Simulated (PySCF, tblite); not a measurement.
# C5H7F3O: geometry, infrared bands and NMR shifts

Wanted: the infrared bands and NMR shifts of C5H7F3O (`COC1(C(F)(F)F)CC1`), by calculation.

Programs: tblite 0.8.0 and PySCF 2.14.0, with density-fitted response routines of our own. Each step states its level of theory. These are calculated values for one molecule in the gas phase, unless marked as measured. Atoms are numbered from 0 throughout.

## (1) The starting structure

16 atoms, charge 0, multiplicity 1; geometry from: force field or distance geometry start.

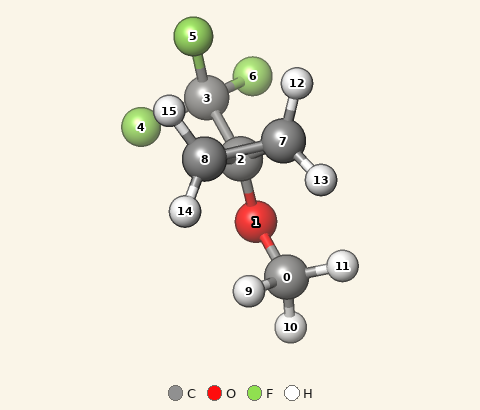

As it starts; carbon grey, oxygen red, fluorine green, hydrogen white, atoms numbered.

## (2) Optimising the geometry with GFN2-xTB

Job settings and geometry (Å):

```
{"job": {"kind": "relax", "xc": "GFN2-xTB", "basis": "xTB"}, "charge": 0, "multiplicity": 1}
C      2.047800    -0.286200     0.181100
O      0.891400    -0.999400    -0.052500
C     -0.261800    -0.301100    -0.154800
C     -1.538300    -1.110100    -0.417900
F     -1.648800    -1.966800     0.685300
F     -2.647800    -0.305900    -0.506900
F     -1.463100    -1.789200    -1.614400
C     -0.179100     1.123200    -0.586800
C     -0.591400     0.833400     0.822100
H      1.931800     0.279400     1.132600
H      2.896000    -0.997800     0.352600
H      2.364800     0.349300    -0.662300
H     -0.982000     1.578800    -1.206300
H      0.781600     1.627600    -0.691700
H      0.073600     0.926800     1.673200
H     -1.682300     1.047100     1.035200
```

The run is started by

```sh
OMP_NUM_THREADS=1 python probes_run.py task.json out
```

This one command runs all jobs of the session in turn.

**Question.** This job is followed by: GFN2-xTB harmonic vibrations, gas phase; GIAO PBE0/pcSseg-1 NMR shielding, non-relativistic, gas phase. What will the session give for the following? strongest single infrared mode (GFN2-xTB); zero-point energy (GFN2-xTB); 13C shifts against TMS (PBE0/pcSseg-1, means over atoms taken as alike); 1H shifts against TMS (PBE0/pcSseg-1, means over atoms taken as alike); 17O shifts against H2O (PBE0/pcSseg-1); 19F shifts against CFCl3 (PBE0/pcSseg-1, means over atoms taken as alike).

**Answer**, as computed:

| quantity | value |
| --- | --- |
| strongest single infrared mode (GFN2-xTB) | 1044 cm⁻¹, 272 km/mol |
| zero-point energy (GFN2-xTB) | 72.1 kcal/mol |
| 13C shifts against TMS (PBE0/pcSseg-1, means over atoms taken as alike) | 135.2, 64.0, 59.7, 13.1 ppm |
| 1H shifts against TMS (PBE0/pcSseg-1, means over atoms taken as alike) | 3.59, 1.03, 1.02 ppm |
| 17O shifts against H2O (PBE0/pcSseg-1) | 30.1 ppm |
| 19F shifts against CFCl3 (PBE0/pcSseg-1, means over atoms taken as alike) | -83.4 ppm |

In words: Over 181 steps the energy fell by 0.858 eV; of the close pairs, C3–F4 changed most, 1.401 to 1.337 Å. All 42 modes are real, so the xTB geometry is a minimum. The strongest single mode, at 1044 cm⁻¹, moves mainly C3. Unscaled tight-binding wavenumbers are off by several per cent, some by more. Its intensities can rank the bands wrongly. The most deshielded hydrogen is H9, H10, H11 (mean) (hydrogen on a methyl carbon bonded to O), at 3.59 ppm: its carbon carries O, which withdraws density. At PBE0/pcSseg-1: Shielding is most anisotropic at F4, F5, F6 (span 172 ppm, paramagnetic term -220 ppm).

Wall time with 16 atoms in the input: PBE0/pcSseg-1 NMR shielding in PySCF, 50 s, on one thread of Arm Neoverse N1. The hosts were shared with other jobs.
